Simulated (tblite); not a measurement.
Geometry relaxation of C4H6NO

System: C4H6NO, multiplicity 2.
Method: GFN2-xTB geometry optimisation, gas phase (tblite 0.8.0).

It belongs to a series of runs on one base structure; here: H removed from sp3 C.

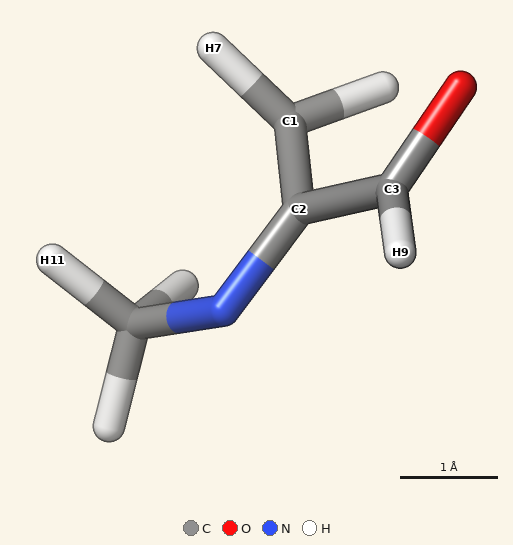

Fig. 1: The input geometry (stick view, seen at a tilt; atoms are numbered from 1 in the order of the input). Bond lengths as drawn: C–C 1.46 to 1.48 Å, C–H 1.08 to 1.12 Å, C–N 1.30 to 1.45 Å and C–O 1.28 Å.

The input:
```
{"job": {"kind": "relax", "xc": "GFN2-xTB", "basis": "xTB"}, "charge": 0, "multiplicity": 2}
C     -0.341800     0.945900     0.752900
C     -0.513500    -0.281400    -0.051700
C     -1.799900    -0.955200    -0.176300
O     -2.774400    -0.386300     0.419500
N      0.554900    -0.772900    -0.617200
C      1.799100    -0.042600    -0.434000
H     -0.377700     1.879700     0.174600
H     -0.878600     0.950400     1.709600
H     -1.943600    -1.857800    -0.754700
H      2.693000    -0.690600    -0.493200
H      1.784200     0.797700    -1.140500
H      1.799500     0.412500     0.585000
```

The first line tells a small driver script what to run in tblite; the rest is the geometry in Å.

Run as:
```bash
OMP_NUM_THREADS=1 python <driver script> task.json out
```

Output:
```
step      E/eV     max force
  0    -502.11358    5.059
  1    -502.34365    4.798
  2    -502.51218    0.929
  3    -502.56257    0.634
  4    -502.62371    0.659
  5    -502.64746    0.528
  6    -502.68287    0.542
  7    -502.71477    0.692
  8    -502.76953    0.833
  9    -502.81833    0.601
 10    -502.88052    0.841
 11    -502.95068    1.115
 12    -503.02574    1.059
 13    -503.09094    0.758
 14    -503.12073    1.193
 15    -503.15550    0.960
 16    -503.17778    0.631
 17    -503.20471    0.302
 18    -503.22068    0.235
 19    -503.23093    0.242
 20    -503.23817    0.212
 21    -503.24720    0.238
 22    -503.25478    0.245
 23    -503.25969    0.210
 24    -503.26485    0.212
 25    -503.27069    0.225
 26    -503.27670    0.266
 27    -503.28173    0.209
 28    -503.28547    0.159
 29    -503.28735    0.117
 30    -503.28849    0.091
 31    -503.28900    0.058
 32    -503.28926    0.039
 33    -503.28945    0.045
 34    -503.28959    0.039
 35    -503.28968    0.030
 36    -503.28976    0.023
 37    -503.28985    0.030
 38    -503.28997    0.034
 39    -503.29009    0.033
 40    -503.29022    0.029
 41    -503.29036    0.036
 42    -503.29051    0.030
 43    -503.29063    0.030
 44    -503.29071    0.022
 45    -503.29076    0.025
 46    -503.29082    0.024
 47    -503.29087    0.018
 48    -503.29090    0.015
 49    -503.29092    0.010
 50    -503.29093    0.012
 51    -503.29095    0.015
 52    -503.29098    0.016
 53    -503.29101    0.013
 54    -503.29102    0.012
 55    -503.29103    0.009
```

Trajectory as extended XYZ (Å, eV, eV/Å), 18 of the 56 frames kept, from step=0 to step=55:
```
12
Properties=species:S:1:pos:R:3:forces:R:3 step=0 energy=-502.11358
C    -0.3418    0.9459    0.7529   -1.9350  -0.1590  -0.3520
C    -0.5135   -0.2814   -0.0517    2.8540   0.1860  -0.1700
C    -1.7999   -0.9552   -0.1763   -3.1590   2.8280   2.7590
O    -2.7744   -0.3863    0.4195    2.4800  -2.2720  -2.0300
N     0.5549   -0.7729   -0.6172   -0.3180   0.0640  -0.1310
C     1.7991   -0.0426   -0.4340   -0.7030  -0.0970   0.7690
H    -0.3777    1.8797    0.1746    0.4990  -0.4610   0.5320
H    -0.8786    0.9504    1.7096    0.3380   0.1760  -0.4180
H    -1.9436   -1.8578   -0.7547    0.2500  -0.1250  -0.1670
H     2.6930   -0.6906   -0.4932   -0.6890   0.2660  -0.4760
H     1.7842    0.7977   -1.1405    0.4100  -0.3830  -0.0410
H     1.7995    0.4125    0.5850   -0.0280  -0.0230  -0.2750
12
Properties=species:S:1:pos:R:3:forces:R:3 step=3 energy=-502.56257
C    -0.4036    0.9405    0.7358   -0.6060  -0.0270  -0.1860
C    -0.4574   -0.2704   -0.0416    0.1990  -0.3920  -0.1000
C    -1.8161   -0.9180   -0.1406   -0.1490   0.2640   0.4260
O    -2.7739   -0.4182    0.3999    0.1500  -0.4500  -0.2840
N     0.5658   -0.7794   -0.6331   -0.2640   0.1620   0.0630
C     1.7821   -0.0459   -0.4175    0.0280   0.0270  -0.0040
H    -0.3577    1.8681    0.1928    0.4240   0.1060   0.1560
H    -0.8739    0.9565    1.7009   -0.1920   0.0780   0.0470
H    -1.9283   -1.8461   -0.7513    0.4330   0.4210   0.1580
H     2.6659   -0.6814   -0.5118   -0.2560   0.0010  -0.3070
H     1.8005    0.7801   -1.1403    0.2790  -0.2280  -0.0350
H     1.7977    0.4133    0.5808   -0.0450   0.0380   0.0660
12
Properties=species:S:1:pos:R:3:forces:R:3 step=6 energy=-502.68287
C    -0.4959    0.9398    0.7076    0.1760   0.2470   0.1590
C    -0.4600   -0.2861   -0.0221    0.0900   0.3820   0.0780
C    -1.8013   -0.9092   -0.1041   -0.0680  -0.2740  -0.0810
O    -2.7981   -0.4604    0.3887   -0.2420   0.0280   0.2410
N     0.5619   -0.7722   -0.6426   -0.3470   0.2080   0.2470
C     1.7744   -0.0434   -0.4133    0.0400  -0.0820  -0.1350
H    -0.2856    1.8786    0.2216    0.3180  -0.0840   0.1340
H    -0.9083    0.9688    1.7012   -0.3390   0.0580  -0.1580
H    -1.8564   -1.7954   -0.7370    0.2460  -0.3870  -0.2880
H     2.6335   -0.6913   -0.5593    0.0060  -0.1780   0.0240
H     1.8443    0.7534   -1.1529    0.0350   0.1420  -0.1140
H     1.7926    0.4168    0.5861    0.0840  -0.0590  -0.1060
12
Properties=species:S:1:pos:R:3:forces:R:3 step=10 energy=-502.88052
C    -0.5657    1.0176    0.7223    0.1730  -0.1020   0.2340
C    -0.5196   -0.2043    0.0417    0.0930   0.0460  -0.1530
C    -1.8147   -0.9583   -0.0640    0.2410   0.4260  -0.1820
O    -2.8521   -0.5730    0.4103    0.3580  -0.7170  -0.2540
N     0.4910   -0.7017   -0.6050    0.3310   0.0210  -0.3610
C     1.7675   -0.0525   -0.4529   -0.1390  -0.0330   0.0030
H    -0.0658    1.8836    0.3152    0.0000  -0.0760   0.3840
H    -1.0953    1.0228    1.6592   -0.2910   0.5010  -0.2220
H    -1.6680   -1.8067   -0.7758   -0.4280   0.1190   0.4110
H     2.5819   -0.7727   -0.6248   -0.4060   0.0730   0.1800
H     1.9186    0.7452   -1.2025   -0.2880  -0.2090   0.1810
H     1.8235    0.3993    0.5503    0.3580  -0.0490  -0.2220
12
Properties=species:S:1:pos:R:3:forces:R:3 step=13 energy=-503.09094
C    -0.5720    1.0763    0.7802    0.1040  -0.2580  -0.1540
C    -0.5331   -0.1124    0.0648   -0.4370  -0.5720  -0.2360
C    -1.7795   -0.9603   -0.0788   -0.2190   0.0440   0.2440
O    -2.8616   -0.7580    0.4124    0.7050  -0.0170  -0.1690
N     0.4574   -0.6276   -0.6207   -0.2110   0.1480  -0.1970
C     1.7453   -0.0681   -0.4881    0.1500   0.1160   0.1950
H     0.1128    1.8619    0.4695   -0.3490  -0.0890   0.5670
H    -1.3036    1.1570    1.5714    0.0790   0.4510  -0.3430
H    -1.5851   -1.8233   -0.7577   -0.0570   0.2790   0.1860
H     2.4813   -0.8403   -0.6437    0.2450  -0.3520  -0.2100
H     1.9252    0.7165   -1.2219   -0.1040   0.0600  -0.3010
H     1.9140    0.3776    0.4866    0.0930   0.1910   0.4200
12
Properties=species:S:1:pos:R:3:forces:R:3 step=16 energy=-503.17778
C    -0.5792    1.0649    0.7889    0.2470   0.1290  -0.1710
C    -0.5499   -0.1128    0.0588    0.0690   0.0220   0.0220
C    -1.7656   -0.9607   -0.0771   -0.0050  -0.2960  -0.0560
O    -2.8434   -0.8059    0.4154   -0.2130   0.3210   0.3490
N     0.4459   -0.5993   -0.6441    0.1250   0.1350  -0.0120
C     1.7481   -0.0675   -0.4853    0.1090  -0.0080  -0.0250
H     0.1420    1.8515    0.5525   -0.3800  -0.3270   0.3840
H    -1.3534    1.2278    1.5183   -0.0500   0.1810  -0.2170
H    -1.5683   -1.8134   -0.7425    0.1120  -0.1010  -0.1770
H     2.4603   -0.8746   -0.6613    0.0290   0.0230  -0.0930
H     1.9182    0.7064   -1.2430    0.0180  -0.0730  -0.0790
H     1.9463    0.3830    0.4933   -0.0610  -0.0060   0.0750
12
Properties=species:S:1:pos:R:3:forces:R:3 step=19 energy=-503.23093
C    -0.5918    1.0679    0.8007   -0.1900   0.1050   0.1070
C    -0.5613   -0.0971    0.0624    0.0050  -0.0530   0.0470
C    -1.7643   -0.9844   -0.0692    0.0710   0.1140   0.0030
O    -2.8361   -0.8477    0.4517    0.2260   0.0710   0.0260
N     0.4417   -0.5481   -0.6626   -0.0020  -0.0780   0.1280
C     1.7591   -0.0681   -0.4926   -0.0360   0.0180  -0.0830
H     0.1755    1.8182    0.6881   -0.0160  -0.1070   0.0730
H    -1.4345    1.3261    1.4240   -0.0020  -0.1160  -0.2100
H    -1.5205   -1.8204   -0.7510   -0.1780  -0.0100   0.0210
H     2.4305   -0.9104   -0.6938    0.0090   0.1790   0.0360
H     1.9248    0.6838   -1.2747    0.1770  -0.0160   0.0390
H     1.9781    0.3794    0.4911   -0.0630  -0.1080  -0.1850
12
Properties=species:S:1:pos:R:3:forces:R:3 step=23 energy=-503.25969
C    -0.6183    1.0708    0.8118    0.0630  -0.0280  -0.0600
C    -0.5605   -0.0929    0.0733    0.0620  -0.0130  -0.0570
C    -1.7470   -0.9828   -0.0672   -0.0490  -0.0060   0.0380
O    -2.7978   -0.8488    0.4921   -0.1280   0.0310   0.0890
N     0.4411   -0.5356   -0.6547    0.0660  -0.0850  -0.0890
C     1.7589   -0.0653   -0.5128    0.0780  -0.0060  -0.0020
H     0.1913    1.7783    0.7926    0.0470   0.0170   0.0120
H    -1.5076    1.3688    1.3292   -0.1800  -0.1080  -0.0020
H    -1.5340   -1.8260   -0.7534   -0.0900   0.0900   0.0350
H     2.4243   -0.9052   -0.7089    0.1000  -0.0910  -0.0230
H     1.9631    0.6739   -1.2933    0.0000   0.0830  -0.0300
H     1.9878    0.3642    0.4651    0.0310   0.1170   0.0890
12
Properties=species:S:1:pos:R:3:forces:R:3 step=26 energy=-503.27670
C    -0.6235    1.0545    0.7942   -0.0880  -0.1120   0.0400
C    -0.5418   -0.1137    0.0655    0.0140  -0.0120  -0.0710
C    -1.7538   -0.9702   -0.0550   -0.1020   0.0120   0.0390
O    -2.7893   -0.7987    0.5260   -0.0320   0.0030   0.0440
N     0.4622   -0.5691   -0.6547    0.1330   0.1220  -0.0890
C     1.7744   -0.0619   -0.5191    0.1130   0.0000   0.0840
H     0.1720    1.7680    0.8026    0.1900   0.1830   0.0020
H    -1.5335    1.3221    1.3018   -0.0340  -0.1010  -0.0690
H    -1.5923   -1.8101   -0.7508   -0.0430  -0.0340  -0.0320
H     2.4650   -0.8909   -0.7096   -0.0430   0.0690   0.0480
H     1.9878    0.6916   -1.2962   -0.1810  -0.1320   0.1430
H     1.9741    0.3777    0.4693    0.0710   0.0020  -0.1390
12
Properties=species:S:1:pos:R:3:forces:R:3 step=29 energy=-503.28735
C    -0.6175    1.0400    0.7915    0.0020   0.0270  -0.0210
C    -0.5310   -0.1226    0.0510   -0.0260   0.0120   0.0210
C    -1.7635   -0.9626   -0.0528    0.0440  -0.0140  -0.0390
O    -2.7867   -0.7759    0.5456    0.0470   0.0320   0.0270
N     0.4799   -0.5742   -0.6640   -0.1070   0.0330   0.0350
C     1.7888   -0.0619   -0.5138   -0.0820  -0.0190   0.0270
H     0.1684    1.7746    0.8065    0.0060  -0.0130   0.0060
H    -1.5439    1.2905    1.2818    0.0440  -0.0680  -0.0530
H    -1.6337   -1.8077   -0.7501   -0.0040  -0.0080  -0.0300
H     2.4845   -0.8822   -0.7003    0.0280   0.0120   0.0100
H     1.9750    0.6930   -1.2860   -0.0270  -0.0120  -0.0420
H     1.9809    0.3883    0.4645    0.0760   0.0180   0.0590
12
Properties=species:S:1:pos:R:3:forces:R:3 step=32 energy=-503.28926
C    -0.6167    1.0387    0.7905    0.0110   0.0200  -0.0290
C    -0.5314   -0.1229    0.0499    0.0010   0.0030  -0.0020
C    -1.7630   -0.9618   -0.0546   -0.0090   0.0100   0.0100
O    -2.7788   -0.7692    0.5549    0.0090  -0.0110   0.0040
N     0.4783   -0.5726   -0.6640    0.0290  -0.0260   0.0060
C     1.7872   -0.0622   -0.5116    0.0080   0.0170   0.0090
H     0.1694    1.7727    0.8152   -0.0040  -0.0250  -0.0010
H    -1.5492    1.2823    1.2669   -0.0160  -0.0050   0.0150
H    -1.6442   -1.8084   -0.7531    0.0090   0.0270  -0.0130
H     2.4894   -0.8787   -0.6978   -0.0270   0.0110   0.0040
H     1.9708    0.6907   -1.2879   -0.0210  -0.0190  -0.0140
H     1.9894    0.3905    0.4657    0.0100  -0.0020   0.0120
12
Properties=species:S:1:pos:R:3:forces:R:3 step=36 energy=-503.28976
C    -0.6178    1.0407    0.7858   -0.0140  -0.0060   0.0130
C    -0.5310   -0.1227    0.0492    0.0000   0.0010   0.0010
C    -1.7628   -0.9603   -0.0542    0.0010   0.0010  -0.0080
O    -2.7777   -0.7700    0.5574    0.0060  -0.0100   0.0080
N     0.4803   -0.5756   -0.6610   -0.0080  -0.0090   0.0200
C     1.7873   -0.0606   -0.5093   -0.0010  -0.0130  -0.0040
H     0.1709    1.7705    0.8146   -0.0010   0.0070  -0.0010
H    -1.5501    1.2783    1.2674    0.0120   0.0110  -0.0050
H    -1.6435   -1.8032   -0.7563   -0.0040   0.0080  -0.0170
H     2.4871   -0.8772   -0.6969    0.0190  -0.0130   0.0030
H     1.9661    0.6877   -1.2905   -0.0070   0.0110  -0.0030
H     1.9925    0.3916    0.4677   -0.0030   0.0120  -0.0080
12
Properties=species:S:1:pos:R:3:forces:R:3 step=39 energy=-503.29009
C    -0.6192    1.0413    0.7859    0.0130   0.0120  -0.0020
C    -0.5314   -0.1215    0.0484    0.0050  -0.0090   0.0260
C    -1.7627   -0.9590   -0.0562    0.0000  -0.0100   0.0060
O    -2.7742   -0.7742    0.5627   -0.0030  -0.0090  -0.0010
N     0.4823   -0.5796   -0.6539   -0.0190  -0.0170  -0.0210
C     1.7887   -0.0615   -0.5092   -0.0160  -0.0160   0.0040
H     0.1718    1.7688    0.8178   -0.0070   0.0070   0.0030
H    -1.5522    1.2811    1.2639   -0.0030   0.0140   0.0030
H    -1.6449   -1.7979   -0.7634   -0.0080   0.0080  -0.0190
H     2.4883   -0.8790   -0.6946    0.0210   0.0100  -0.0090
H     1.9595    0.6866   -1.2930    0.0090  -0.0110   0.0060
H     1.9952    0.3943    0.4654    0.0070   0.0220   0.0050
12
Properties=species:S:1:pos:R:3:forces:R:3 step=42 energy=-503.29051
C    -0.6204    1.0430    0.7856    0.0160  -0.0070  -0.0070
C    -0.5311   -0.1224    0.0515   -0.0010  -0.0150   0.0100
C    -1.7625   -0.9589   -0.0573   -0.0060  -0.0060   0.0150
O    -2.7706   -0.7811    0.5692   -0.0120  -0.0140  -0.0060
N     0.4825   -0.5868   -0.6473    0.0180   0.0180   0.0040
C     1.7884   -0.0648   -0.5083    0.0070   0.0140   0.0050
H     0.1719    1.7683    0.8224    0.0080   0.0140  -0.0050
H    -1.5541    1.2871    1.2599   -0.0070   0.0000   0.0000
H    -1.6476   -1.7891   -0.7756   -0.0110   0.0130  -0.0070
H     2.4930   -0.8792   -0.6935   -0.0100   0.0270   0.0010
H     1.9530    0.6826   -1.2950    0.0060  -0.0290   0.0050
H     1.9986    0.4006    0.4624   -0.0090  -0.0150  -0.0150
12
Properties=species:S:1:pos:R:3:forces:R:3 step=45 energy=-503.29076
C    -0.6194    1.0435    0.7841   -0.0020  -0.0080   0.0170
C    -0.5303   -0.1250    0.0549    0.0040   0.0000   0.0040
C    -1.7633   -0.9593   -0.0563    0.0000   0.0010  -0.0010
O    -2.7712   -0.7854    0.5712   -0.0010  -0.0080   0.0030
N     0.4838   -0.5907   -0.6430   -0.0030   0.0080   0.0060
C     1.7883   -0.0656   -0.5068    0.0020   0.0080  -0.0030
H     0.1719    1.7705    0.8196    0.0030   0.0000  -0.0110
H    -1.5525    1.2872    1.2610    0.0050  -0.0020  -0.0110
H    -1.6507   -1.7819   -0.7837   -0.0080   0.0030  -0.0030
H     2.4960   -0.8760   -0.6923   -0.0010  -0.0070   0.0080
H     1.9500    0.6783   -1.2956    0.0060   0.0080  -0.0230
H     1.9986    0.4036    0.4608   -0.0030  -0.0050   0.0160
12
Properties=species:S:1:pos:R:3:forces:R:3 step=49 energy=-503.29092
C    -0.6184    1.0427    0.7862    0.0000  -0.0020  -0.0020
C    -0.5295   -0.1265    0.0579    0.0000  -0.0030   0.0010
C    -1.7636   -0.9596   -0.0560    0.0010   0.0000   0.0010
O    -2.7706   -0.7898    0.5742    0.0050   0.0020   0.0070
N     0.4845   -0.5914   -0.6400   -0.0010   0.0040  -0.0090
C     1.7889   -0.0646   -0.5066   -0.0010   0.0000   0.0010
H     0.1723    1.7708    0.8184   -0.0010  -0.0070  -0.0060
H    -1.5529    1.2889    1.2579   -0.0040   0.0010   0.0040
H    -1.6545   -1.7769   -0.7898    0.0030   0.0030  -0.0040
H     2.4972   -0.8754   -0.6900   -0.0060  -0.0030   0.0060
H     1.9490    0.6763   -1.2996    0.0040  -0.0010   0.0080
H     1.9989    0.4049    0.4613    0.0010   0.0060  -0.0060
12
Properties=species:S:1:pos:R:3:forces:R:3 step=52 energy=-503.29098
C    -0.6184    1.0416    0.7873    0.0020  -0.0060  -0.0090
C    -0.5292   -0.1277    0.0593   -0.0070   0.0010  -0.0120
C    -1.7636   -0.9598   -0.0557    0.0030  -0.0040   0.0000
O    -2.7696   -0.7912    0.5764    0.0030  -0.0030   0.0040
N     0.4841   -0.5903   -0.6415    0.0030   0.0120   0.0100
C     1.7887   -0.0642   -0.5063    0.0010   0.0020   0.0010
H     0.1723    1.7695    0.8157    0.0040   0.0040   0.0010
H    -1.5530    1.2898    1.2579   -0.0010  -0.0030   0.0060
H    -1.6551   -1.7746   -0.7927   -0.0040   0.0050   0.0010
H     2.4961   -0.8763   -0.6878   -0.0040   0.0010   0.0040
H     1.9502    0.6757   -1.2999    0.0060  -0.0060   0.0050
H     1.9987    0.4068    0.4612   -0.0070  -0.0030  -0.0110
12
Properties=species:S:1:pos:R:3:forces:R:3 step=55 energy=-503.29103
C    -0.6183    1.0408    0.7870   -0.0010   0.0090  -0.0010
C    -0.5293   -0.1285    0.0595    0.0000   0.0070  -0.0050
C    -1.7637   -0.9600   -0.0554   -0.0040   0.0010  -0.0010
O    -2.7685   -0.7928    0.5789    0.0030  -0.0080   0.0030
N     0.4843   -0.5898   -0.6411   -0.0020  -0.0040  -0.0080
C     1.7886   -0.0639   -0.5058    0.0000  -0.0010   0.0000
H     0.1724    1.7691    0.8117   -0.0030   0.0040   0.0060
H    -1.5522    1.2885    1.2596    0.0060  -0.0010   0.0020
H    -1.6570   -1.7712   -0.7961   -0.0050  -0.0050  -0.0020
H     2.4956   -0.8765   -0.6849    0.0030  -0.0020   0.0010
H     1.9512    0.6748   -1.2999    0.0070  -0.0020  -0.0060
H     1.9978    0.4089    0.4604   -0.0030   0.0030   0.0080
```

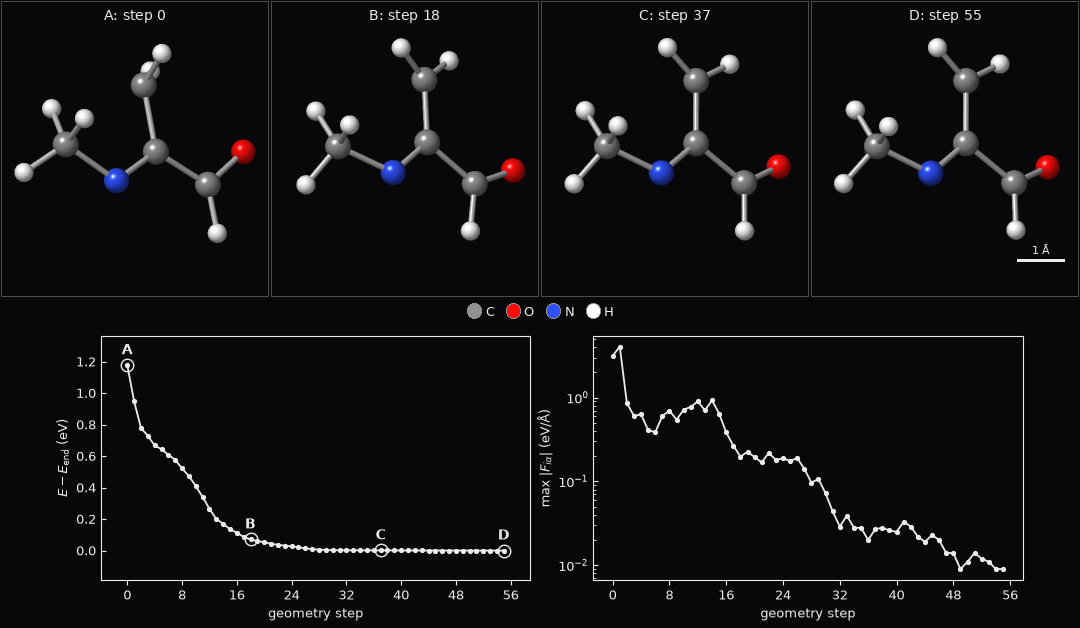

Fig. 2: Frames of the relaxation (ball-and-stick view, seen at a tilt) above the curves, on which the letters mark them (steps are counted from 0).

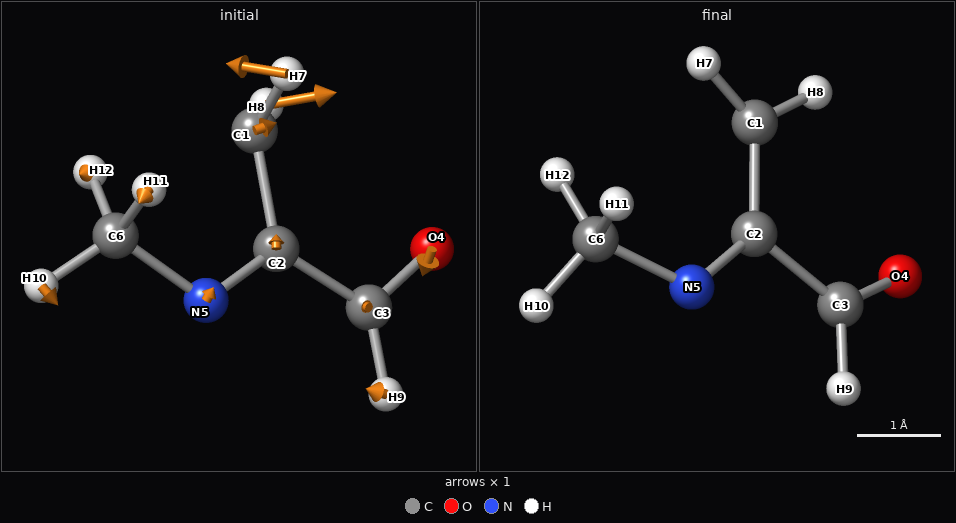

Fig. 3: Before (left) and after (right) the relaxation, at one scale (ball-and-stick view, seen at a tilt). The orange arrows give the displacements, at true length. The energy falls by 1.177 eV in 55 geometry steps. Largest force component: 3.2 eV/Å at the start, 0.009 eV/Å at the end. H8 moves most after the best rigid fit: 0.90 Å. Largest moves by element: H 0.90 Å, O 0.43 Å, C 0.30 Å, N 0.19 Å. Among the contacts that change: C1–C2 1.478 → 1.380 Å, C3–O4 1.276 → 1.200 Å, N5–C6 1.454 → 1.413 Å, C2–C3 1.458 → 1.493 Å. Among the angles that change: C1–C2–N5 117.0° → 128.9°, C2–C3–H9 123.3° → 112.4°, C2–C3–O4 115.3° → 125.0°. (Atoms are counted from 1 in the order of the input.)

Results in brief:

- outcome: converged
- total energy: −503.2910 eV
- hardware: 1 CPU thread, shared host
- peak memory: 0.17 GiB

Cost: the GFN2-xTB geometry optimisation behind this (12 atoms in its input) needed 0.22 s on one thread of Arm Neoverse V1. The machine was shared, so the time is rough.
